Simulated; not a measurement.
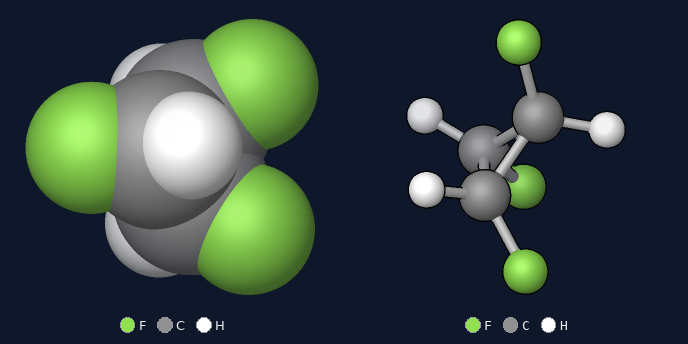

Source: calculation with the program.

The same structure drawn twice, from different directions.

Description:

The molecule is C₃H₃F₃. As SMILES it reads `F[C@H]1[C@H](F)[C@H]1F`. Independent rings (smallest set): 1 of 3 members. Among its groups: C–F bond. The point group is Cs.

Run time: a run of the calculation behind this (9 atoms in its input) took 6.5 s on 4 threads of Arm Neoverse V1. The host was shared, and the program was a development build.
